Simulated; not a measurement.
# Quasiparticle gap of InGaP2 (zincblende [001] superlattice) (Pmm2)

How far does one-shot GW move the PBEsol gap of InGaP2 (zincblende [001] superlattice) (Pmm2)?

Method: PBEsol, then G0W0 on it, plane waves, PAW.

The structure was built from a prototype and need not be the compound's stable phase.

### 1. The structure

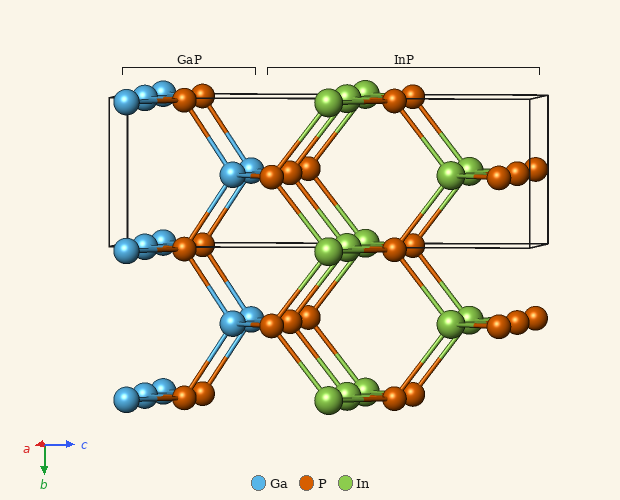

The cell as given, from the side, with the c axis across the page (gallium blue, phosphorus orange, indium green). 2×2×1 cells are drawn. Some periodic images of atoms are drawn too.

The structure was relaxed with PBEsol. The runs that relaxed it are not among those shown.

The logs state that the PAW files were generated under PBE.

### 2. Bands along the symmetry lines

Levels along a band path and on the mesh show where this functional puts the band edges.

This step: DFT, PBEsol, plane waves, PAW; PAW set soft_1.

input.yaml

```yaml
crystal:
  lattice:
    - [3.9921846874, 0.0, 0.0]
    - [0.0, 3.9946131011, 0.0]
    - [0.0, 0.0, 11.367118017]
  atoms:
    - { symbol: Ga, position: [0.0, 0.0, 0.0584875526] }
    - { symbol: P, position: [0.5, 0.0, 0.1740143415] }
    - { symbol: Ga, position: [0.5, 0.5, 0.2893808615] }
    - { symbol: P, position: [0.0, 0.5, 0.4037060052] }
    - { symbol: In, position: [0.0, 0.0, 0.5392547433] }
    - { symbol: P, position: [0.5, 0.0, 0.673910065] }
    - { symbol: In, position: [0.5, 0.5, 0.8083718985] }
    - { symbol: P, position: [0.0, 0.5, 0.9441462251] }
kpoints:
  mp_grid: { grid: [6, 6, 2] }
  band_path:
    path:
      - [[0.0, 0.0, 0.0], [0.5, 0.0, 0.0], [0.5, 0.5, 0.0], [0.0, 0.5, 0.0], [0.0, 0.0, 0.0], [0.0, 0.0, 0.5], [0.5, 0.0, 0.5], [0.5, 0.5, 0.5], [0.0, 0.5, 0.5], [0.0, 0.0, 0.5]]
      - [[0.5, 0.0, 0.0], [0.5, 0.0, 0.5]]
      - [[0.0, 0.5, 0.0], [0.0, 0.5, 0.5]]
      - [[0.5, 0.5, 0.0], [0.5, 0.5, 0.5]]
    npoints: 10
hamiltonian:
  xc: pbesol
  pseudopotentials: { kind: paw, paw: { folder: soft_1 }, xc_functional: pbe }
scf:
  occupations: { method: fermi_dirac, width: 0.02 }
  n_extra_bands: 6
output:
  eigenvalues: true
  write_density: true
  write_potential: true
  elf: true
  volumetric_format: npy
```

Command:

```
$ dft run input.yaml --threads 4 --pin off --max-ram 17510MiB --backend cpu --events-out ev --progress --plain --runs-dir out
```

Numbers of over 12 decimals in the logs are rounded to 6 here.

The program printed:

```text
scf.n_extra_bands = 6 over 36 filled bands (N_el = 72.0): the run solves 42 bands
Engine: dft, aarch64-unknown-linux-gnu
Pseudopotentials: kind: paw
Pseudopotential: Ga, paw, valence charge 13, recommended cutoff 420 eV (normal), soft_1/Ga.paw
Pseudopotential: P, paw, valence charge 5, recommended cutoff 420 eV (normal), soft_1/P.paw
Pseudopotential: In, paw, valence charge 13, recommended cutoff 420 eV (normal), soft_1/In.paw
Functional definition: PBEsol
  exchange = pbesol_x
  correlation = pbesol_c
Crystal: 8 atoms, lattice volume = 181.274 Å³
Basis set: ecut = 420 eV, 3549 PW (Γ)
Bands: 42, of which v1, the nominal top of the filled ones, is band 36 counted from 1 (35 counted from 0)
Symmetry: 4 space group operations
Space group: Pmm2 (ITA 25), of the structure as read, at distance tolerance 5.7e-5 Å
k-points: 32 of 72
Non-local potential: Ga, projectors of the file, l = 0: 2, l = 1: 2, l = 2: 3, l = 3: 1
Non-local potential: P, projectors of the file, l = 0: 2, l = 1: 2, l = 2: 1
Non-local potential: In, projectors of the file, l = 0: 2, l = 1: 2, l = 2: 2, l = 3: 1
PAW form: soft (Blöchl's): semilocal exchange-correlation on the pseudo side does not see the compensation charge
PAW frozen core: Ga, regenerated for the run's functional, and the local potential with it (the file was generated under x = pbe(κ = 0.804, μ = 0.219515), c = pbe(β = 0.066725))
PAW frozen core: P, regenerated for the run's functional, and the local potential with it (the file was generated under x = pbe(κ = 0.804, μ = 0.219515), c = pbe(β = 0.066725))
PAW frozen core: In, regenerated for the run's functional, and the local potential with it (the file was generated under x = pbe(κ = 0.804, μ = 0.219515), c = pbe(β = 0.066725))
PAW one-centre angular grid: Ga, 590 points (default); XC on 64 Gauss nodes
PAW one-centre angular grid: P, 110 points (default); XC on 64 Gauss nodes
PAW one-centre angular grid: In, 590 points (default); XC on 64 Gauss nodes
Initial density: superposition of atomic densities (chi_scale 0.1, normalization cell, long waves kept (reshape's long-wave potential 0.17 eV rms))
Initial wavefunctions: pseudopotential atomic-orbital guess
Functional: x = pbesol(κ = 0.804, μ = 0.123457), c = pbesol(β = 0.046)
SCF iter   1: F=—  HF=-21500.520590 eV  |F-HF|=—  |Δ(HF+E_count)|=         —  Δρ=3.83e-2  dr2=2.87e0  ethr=3.10e-3  ⟨swp⟩=9.1  Hψ=6181  notcnv=0
preconditioner: auto → Resta (q_TF=auto, 2.339 Å⁻¹)  ε∞=4.3  [insulator: Δε(μ)=1.183 eV  Ē_g=12.922 eV  σ=0.020 eV  W_gap=1.00  n_scr=48 (ndim 8)  ℏωp=23.4 eV  f_vac=0.000  D(μ)=0.00/eV (n_scr^D=0)  ε∞_Penn≈4.3]
SCF iter   2: F=—  HF=-21499.892928 eV  |F-HF|=—  |Δ(HF+E_count)|=   6.28e-1  Δρ=2.18e-2  dr2=6.96e-1  ethr=3.10e-3  ⟨swp⟩=2.4  Hψ=2048  notcnv=0  defer=55
SCF iter   3: F=—  HF=-21499.787753 eV  |F-HF|=—  |Δ(HF+E_count)|=   1.05e-1  Δρ=5.03e-3  dr2=4.94e-2  ethr=9.66e-4  ⟨swp⟩=2.3  Hψ=2594  notcnv=0  defer=55
SCF iter   4: F=—  HF=-21499.763716 eV  |F-HF|=—  |Δ(HF+E_count)|=   2.40e-2  Δρ=2.21e-3  dr2=1.09e-2  ethr=6.86e-5  ⟨swp⟩=3.0  Hψ=2711  notcnv=0  defer=55
SCF iter   5: F=—  HF=-21499.762553 eV  |F-HF|=—  |Δ(HF+E_count)|=   1.16e-3  Δρ=7.67e-4  dr2=1.44e-3  ethr=1.51e-5  ⟨swp⟩=2.0  Hψ=2578  notcnv=0  defer=55
SCF iter   6: F=—  HF=-21499.763754 eV  |F-HF|=—  |Δ(HF+E_count)|=   1.20e-3  Δρ=2.41e-4  dr2=1.25e-4  ethr=2.00e-6  ⟨swp⟩=3.0  Hψ=2561  notcnv=0  defer=55
SCF iter   7: F=—  HF=-21499.763815 eV  |F-HF|=—  |Δ(HF+E_count)|=   6.15e-5  Δρ=4.42e-5  dr2=6.64e-6  ethr=1.73e-7  ⟨swp⟩=2.0  Hψ=2117  notcnv=0  defer=55
SCF iter   8: F=—  HF=-21499.763817 eV  |F-HF|=—  |Δ(HF+E_count)|=   1.19e-6  Δρ=1.67e-5  dr2=8.84e-7  ethr=9.22e-9  ⟨swp⟩=3.1  Hψ=2554  notcnv=0  defer=55
SCF iter   9: F=-21499.763817 eV  HF=-21499.763817 eV  |F-HF|=7.44e-8  |Δ(HF+E_count)|=   7.49e-7  Δρ=5.11e-6  dr2=4.10e-8  ethr=1.39e-10  ⟨swp⟩=10.1  Hψ=5165  notcnv=0
SCF 1 converged in 9 iterations: F = -21499.763817 eV  dr2 = 4.10e-8
  greatest PAW one-centre occupation: 0.994 electrons in one spin orbital (limit 2), on the Ga atom at site 0 (counted from 0), in its partial waves of l = 2
NSCF: frozen V_eff on 124 k-points
SCF converged after 9 iterations
Free energy (F): -21499.763817 eV
Harris-Foulkes:  -21499.763817 eV  (|F-HF|=7.44e-8)
Internal energy: -21499.763817 eV  (E = F + TS)
E sigma→0 (E₀):  -21499.763817 eV
Fermi energy:    7.528771 eV
--- Per-component energies (eV) ---
  E_band       = -226.002561
  E_kinetic    = 936.586943
  E_local      = -6104.993080  (includes V_loc(G=0)·N_el)
  E_nonlocal   = 603.649191
  E_hartree    = 3138.454968
  E_xc         = -696.892690
  E_vxc        = -534.769752  (∫ρ·V_xc dr)
  E_paw        = -14355.416323  (= ΣΔE_a)
  E_vpaw       = -1403.382380  (= ΣTr[D̂ρ^β])
  E_aug_tail   = -0.000138  (compensation charges beyond the density's cutoff)
  E_ewald      = -5023.534839
  E_core_change = 2.382150  (= ΣΔE_core)
  E_smearing   = -0.000000  (= −TS)
  E_closure    = -0.000000  (closes the sum)
  Σ components = -21499.763817   (vs F -21499.763817, Δ=0.00e0)
--- Band table (eV; the first three rows and the last of 32) ---
  k-point 0: bands = [... 32 lower, 5.5864, 6.9083, 7.0395, 7.0459, 8.0004, 8.4333, 8.5285, 9.3939, ... 2 higher]
  k-point 1: bands = [... 32 lower, 6.2638, 6.2681, 6.6154, 6.6242, 8.4083, 8.4452, 9.2871, 9.5090, ... 2 higher]
  k-point 2: bands = [... 32 lower, 5.4967, 5.7084, 6.3863, 6.9471, 8.7381, 9.0669, 9.5494, 9.8939, ... 2 higher]
  k-point 31: bands = [... 32 lower, 4.1731, 4.1827, 4.2062, 4.2069, 9.4816, 9.5565, 9.5999, 9.6988, ... 2 higher]
```

Wall time 36 s (4 threads of Arm Neoverse N1, shared host); peak memory 0.83 GiB; 2.4 min of CPU time.

In the SCF lines HF is the Harris–Foulkes energy and dr2 the Hartree energy of the density residual, in eV; the loop may stop once dr2 is under the threshold and the program's other checks hold. Hψ counts applications of the Hamiltonian.

This step gave:

- filled bands: 36
- gap: 0.9545 eV
- valence top at: Γ
- conduction bottom at: Γ
- least direct gap: 0.9545 eV

Over mesh and path the gap is 0.955 eV, direct, at k = Γ.

The electronic bands at the labelled points (eV, zero at the top of the highest nominally filled band):

```tsv
point	band 33	band 34	band 35	band 36	band 37	band 38	band 39	band 40
Γ	-1.46	-0.14	-0.01	0.00	0.95	1.39	1.48	2.35
X	-1.12	-1.11	-0.81	-0.76	1.28	1.31	2.90	2.95
S	-2.57	-2.57	-2.56	-2.56	1.51	1.51	1.89	1.89
Y	-1.12	-1.11	-0.80	-0.75	1.28	1.32	2.90	2.96
Γ	-1.46	-0.14	-0.01	0.00	0.95	1.39	1.48	2.35
Z	-0.78	-0.78	-0.43	-0.42	1.36	1.40	2.24	2.46
U	-1.54	-1.51	-0.82	-0.76	2.00	2.01	2.53	2.57
R	-2.87	-2.86	-2.84	-2.84	2.44	2.51	2.55	2.65
T	-1.53	-1.51	-0.81	-0.76	2.01	2.02	2.54	2.58
Z	-0.78	-0.78	-0.43	-0.42	1.36	1.40	2.24	2.46
jump to X	-1.12	-1.11	-0.81	-0.76	1.28	1.31	2.90	2.95
U	-1.54	-1.51	-0.82	-0.76	2.00	2.01	2.53	2.57
jump to Y	-1.12	-1.11	-0.80	-0.75	1.28	1.32	2.90	2.96
T	-1.53	-1.51	-0.81	-0.76	2.01	2.02	2.54	2.58
jump to S	-2.57	-2.57	-2.56	-2.56	1.51	1.51	1.89	1.89
R	-2.87	-2.86	-2.84	-2.84	2.44	2.51	2.55	2.65
```

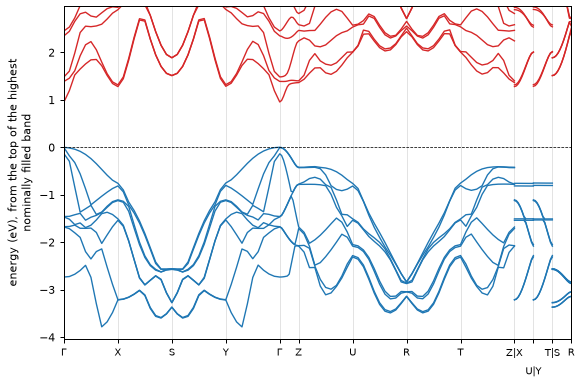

Electronic bands along the path; lines of filled and empty bands in two colours.

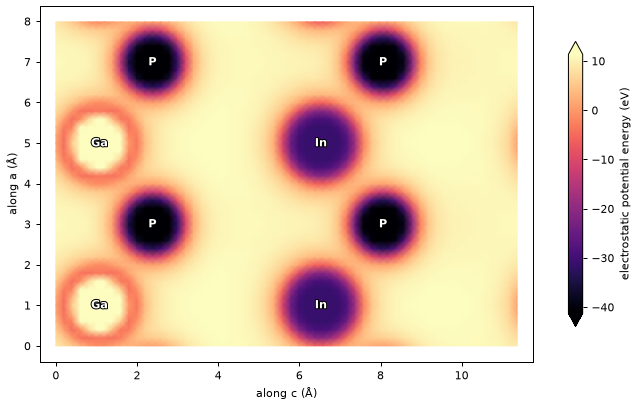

Electrostatic potential energy in the ca plane at fractional y = 0.000, with atoms of Ga and P and In within 0.2 Å of it. With pseudopotentials it is smooth inside the atoms' cores, unlike the true potential. The map starts off the cell's origin, so that atoms lie inside it.

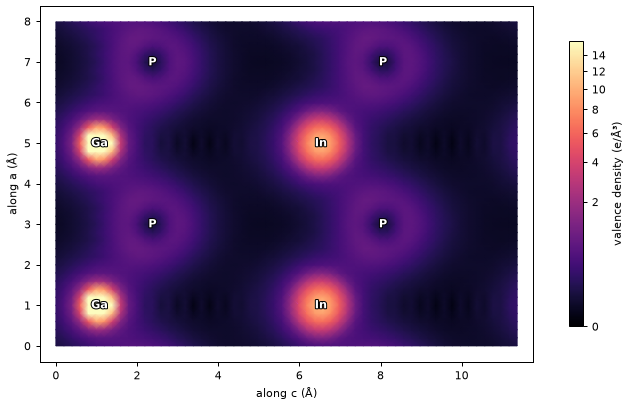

Valence density in the ca plane at fractional y = 0.000, with atoms of Ga and P and In within 0.2 Å of it. It is the smooth field of the valence electrons, not physical close to the nuclei. The map starts off the cell's origin, so that atoms lie inside it. The colour scale is stretched toward low values.

### 3. The quasiparticle correction

G0W0 replaces the xc potential by a self-energy built once from the orbitals of the start. Levels are corrected in the window of bands that the input names, at points of the mesh.

This step: G0W0 on PBEsol, plane waves, PAW; PAW set soft_1.

input.yaml, the sections that differ from step 2:

```yaml
kpoints:
  mp_grid: { grid: [4, 4, 2] }
scf:
  occupations: { method: fixed }
gw:
  n_empty_bands: 351
  ecut_chi: 90.0
  qp_bands: [v2, c2]
  qp_kpoints: band_edges
  screening: { model: contour_deformation }
# crystal, hamiltonian: as in step 2
# output: removed
```

The program printed:

```text
[...]
Crystal: 8 atoms, lattice volume = 181.274 Å³
Basis set: ecut = 420 eV, 3549 PW (Γ)
Bands: 44, of which v1, the nominal top of the filled ones, is band 36 counted from 1 (35 counted from 0)
Symmetry: 4 space group operations
[...]
k-points: 18 of 32
[...]
SCF iter   1: F=—  HF=-21500.393470 eV  |F-HF|=—  |Δ(HF+E_count)|=         —  Δρ=3.85e-2  dr2=2.90e0  ethr=3.10e-3  ⟨swp⟩=6.0  Hψ=3024  notcnv=0  defer=92
[...]
SCF iter   9: F=-21499.604028 eV  HF=-21499.604028 eV  |F-HF|=3.34e-8  |Δ(HF+E_count)|=   3.82e-7  Δρ=4.90e-6  dr2=9.19e-8  ethr=1.39e-10  ⟨swp⟩=11.5  Hψ=3936  notcnv=0
SCF 1 converged in 9 iterations: F = -21499.604028 eV  dr2 = 9.19e-8
[...]
NSCF: frozen V_eff on 18 k-points
G₀W₀ screening: q 1/18
[... further progress lines ...]
SCF converged after 9 iterations
Free energy (F): -21499.604028 eV
[...]
Internal energy: -21499.604028 eV  (E = F + TS)
E sigma→0 (E₀):  -21499.604028 eV
Fermi energy:    7.061808 eV
[...]
--- Band table (eV; the first three rows and the last of 18) ---
  k-point 0: bands = [... 32 lower, 5.5979, 6.9200, 7.0554, 7.0618, 8.0100, 8.4382, 8.5372, 9.3981, ... 4 higher]
  k-point 1: bands = [... 32 lower, 6.2781, 6.2824, 6.6292, 6.6381, 8.4142, 8.4530, 9.2923, 9.5193, ... 4 higher]
  k-point 2: bands = [... 32 lower, 5.5902, 5.8301, 5.8535, 6.8287, 8.9017, 9.2880, 9.6005, 9.8262, ... 4 higher]
  k-point 17: bands = [... 32 lower, 4.1782, 4.1894, 4.2171, 4.2178, 9.4853, 9.5605, 9.6069, 9.7062, ... 4 higher]
--- G₀W₀: contour deformation, 7 samples at zero and on the imaginary axis and 1 off it, 32 q-points, 351 empty bands' worth ---
  eigenvalues of the whole cell's RPA ε∞ on this k-mesh (on a slab, of 1 + 4πα/V) = 15.9646, 19.8105, 19.8902; static W/v taken at q = 0 is 0.052190
  gw.qp_kpoints: band_edges: 10 of 18 stored k-points solved, in 1 pass; an edge of the gap read off the rows below is read off those points alone
    valence top: of the k-points left out ik 5 came nearest to being solved in a further pass, in band 36 (counted from 1, as in the quasiparticle table): it holds the edge there only if its correction is more favourable than any solved in that band by at least 0.759 eV; those differ by 0.089 eV
    conduction bottom: of the k-points left out ik 13 came nearest to being solved in a further pass, in band 37 (counted from 1, as in the quasiparticle table): it holds the edge there only if its correction is more favourable than any solved in that band by at least 0.762 eV; those differ by 0.286 eV
    ik  band        ε_KS         Σx   Σc(E_QP)       V_xc       Z   E_QP_lin       E_QP  E_QP is
     0    35      7.0554   -16.9129     1.3834   -15.2048  0.7495     6.7279     6.7307  root
     0    36      7.0618   -16.9111     1.3831   -15.2035  0.7495     6.7345     6.7373  root
     0    37      8.0100   -10.3509    -3.7783   -14.5330  0.7672     8.4185     8.4139  root
     0    38      8.4382    -6.8861    -3.8034   -10.8528  0.7748     8.6022     8.6016  root
     1    35      6.6292   -16.3667     1.4851   -14.5449  0.7474     6.2892     6.2925  root
     1    36      6.6381   -16.3642     1.4843   -14.5434  0.7473     6.2983     6.3016  root
     1    37      8.4142    -7.0692    -3.8137   -11.0856  0.7723     8.6180     8.6169  root
     1    38      8.4530    -7.7227    -3.7996   -11.7776  0.7688     8.7100     8.7083  root
     2    35      5.8535   -16.1109     1.8325   -13.8985  0.7405     5.4689     5.4737  root
     2    36      6.8287   -16.7510     1.4793   -14.9380  0.7479     6.4919     6.4950  root
     2    37      8.9017    -7.8469    -3.9018   -12.0041  0.7653     9.1590     9.1571  root
     2    38      9.2880    -9.0869    -4.0073   -13.4596  0.7581     9.6576     9.6534  root
     3    35      6.4743   -16.2746     1.3967   -14.5417  0.7485     6.1350     6.1382  root
     3    36      6.6319   -16.5024     1.5404   -14.6225  0.7465     6.2890     6.2924  root
     3    37      8.6265    -8.8326    -3.8575   -13.0371  0.7672     8.9770     8.9735  root
     3    38      8.8113    -8.5238    -3.9192   -12.7715  0.7664     9.1429     9.1398  root
     4    35      6.2554   -16.3390     1.7127   -14.2646  0.7433     5.8897     5.8938  root
     4    36      6.3050   -16.3654     1.7025   -14.3061  0.7438     5.9443     5.9482  root
     4    37      8.3384    -9.0892    -3.7809   -13.2101  0.7697     8.6815     8.6783  root
     4    38      8.3732    -9.0921    -3.8016   -13.2400  0.7695     8.7229     8.7196  root
     6    35      5.8457   -16.1121     1.8330   -13.8990  0.7405     5.4609     5.4657  root
     6    36      6.8219   -16.7535     1.4796   -14.9400  0.7479     6.4850     6.4881  root
     6    37      8.8955    -7.8422    -3.8997   -11.9964  0.7654     9.1519     9.1501  root
     6    38      9.2818    -9.0914    -4.0051   -13.4617  0.7580     9.6512     9.6470  root
     7    35      6.4758   -16.2743     1.3967   -14.5414  0.7485     6.1364     6.1396  root
     7    36      6.6232   -16.5050     1.5412   -14.6241  0.7466     6.2802     6.2835  root
     7    37      8.6224    -8.8375    -3.8553   -13.0398  0.7672     8.9729     8.9695  root
     7    38      8.8050    -8.5133    -3.9177   -12.7583  0.7664     9.1354     9.1323  root
     8    35      5.8843   -16.1789     1.6434   -14.1731  0.7441     5.5179     5.5219  root
     8    36      5.9382   -16.0711     1.6337   -14.0747  0.7439     5.5714     5.5755  root
     8    37      9.2202    -7.2306    -3.8570   -11.3355  0.7738     9.4698     9.4681  root
     8    38      9.7904    -8.5048    -4.1198   -12.9474  0.7620    10.1163    10.1131  root
    12    35      6.2440   -16.3428     1.7138   -14.2672  0.7433     5.8782     5.8822  root
    12    36      6.2988   -16.3664     1.7031   -14.3064  0.7438     5.9379     5.9419  root
    12    37      8.3319    -9.0899    -3.7793   -13.2089  0.7697     8.6748     8.6716  root
    12    38      8.3680    -9.0951    -3.7996   -13.2408  0.7695     8.7174     8.7141  root
    16    35      4.4961   -15.6424     2.2132   -13.0160  0.7254     4.0765     4.0831  root
    16    36      4.4961   -15.6424     2.2132   -13.0160  0.7254     4.0765     4.0831  root
    16    37      8.5587    -6.7733    -3.6724   -10.5637  0.7801     8.6771     8.6768  root
    16    38      8.5636    -6.7705    -3.6687   -10.5574  0.7803     8.6822     8.6819  root
```

Run time: 9 min. Hardware: 4 threads; peak memory 2.6 GiB; 34 min of CPU time.

Numbers from this step:

```
bands summed                                    : 387
RPA ε∞ on this mesh (eigenvalues)               : 15.96, 19.81, 19.89
plane waves in the screening matrix             : 349
q-points in the mesh                            : 32
G0W0 gap over the corrected points              : 1.677 eV
k of the valence top                            : 0, 0, 0
k of the conduction bottom                      : 0, 0, 0
starting gap on the mesh                        : 0.9482 eV
Z at the valence top                            : 0.7495
Z at the conduction bottom                      : 0.7672
least direct G0W0 gap over the corrected points : 1.677 eV
```

Over 10 of 18 irreducible mesh points the G0W0 gap is 1.677 eV, direct, at k = Γ. The PBEsol gap of this run on the mesh is 0.948 eV. The two states that bound the G0W0 gap lie that far apart at the start, so the correction of the gap is 1.677 − 0.948 = +0.729 eV. The start of this run differs from the step before in mesh (6×6×2 and 4×4×2).

Labels follow the order of the start: v1 is the top filled band, c1 the lowest empty one; levels that stay degenerate share a row, the window can cut a multiplet, doubted levels are not marked in this list, bands outside the window were not corrected, and the list may be a part of the corrected levels. Levels before and after the correction, in eV, zero at the valence-band top of each column:

```tsv
	conduction bottom	valence top
Kohn-Sham	0.95	0.00
G0W0	1.68	0.00
```

```tsv
	level	occupation	energy (eV)
Kohn-Sham	Γ v2	2	-0.006
Kohn-Sham	Γ v1	2	0.000
Kohn-Sham	Γ c1	0	0.948
Kohn-Sham	Γ c2	0	1.376
G0W0	Γ v2	2	-0.007
G0W0	Γ v1	2	0.000
G0W0	Γ c1	0	1.677
G0W0	Γ c2	0	1.864
```

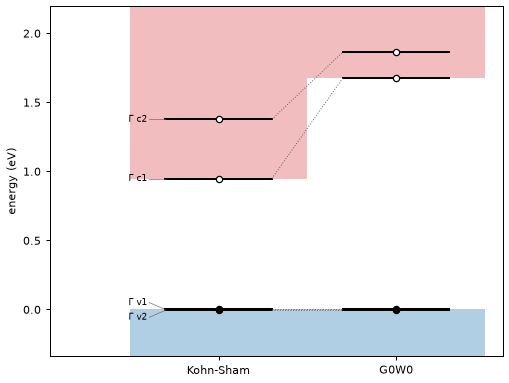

Levels before and after the correction. Shaded: valence and conduction bands. Filled marks are occupied levels, open marks empty ones.

The parts of the quasiparticle energy for the two states that bound the G0W0 gap, in eV on the run's own scale (QP = start + Σx + Σc − Vxc, with Σc at the quasiparticle energy):

```tsv
edge	k	band	start	Σx	Σc	Vxc	Z	QP
valence top	Γ	36	7.062	−16.911	1.383	−15.204	0.750	6.737
conduction bottom	Γ	37	8.010	−10.351	−3.778	−14.533	0.767	8.414
```

(Part 1 of 2 ends here.)

[Paths, hosts, dates, memory and timing lines, banners, echoed tables and standing remarks are left out of the program output.]

[Logs are printed without paths, hosts, clocks, repeated set-up lines and the standing remarks that a program may print on its own settings, such as how far it seeks lower states.]

[Runs of the session that timed out or met a known fault of the program may be left out.]

[Cells called generated may have been cut or substituted from an entry of the Crystallography Open Database or the Materials Project.]

[Hosts, paths, dates, database ids (printed as entryN), source tags and the programs' standing remarks are cut or masked in the printed files.]

[Where an RPA ε∞ is given, it is that of the G0W0 mesh and is not shown converged in it. Names of k-points follow the symmetry that the program found, which can be lower than the space group named. Band edges on a path are those of the sampled points; other points can move an edge, and change direct to indirect where valleys lie close.]

[Hybrid gaps are those of their k-mesh and are not shown converged in it.]
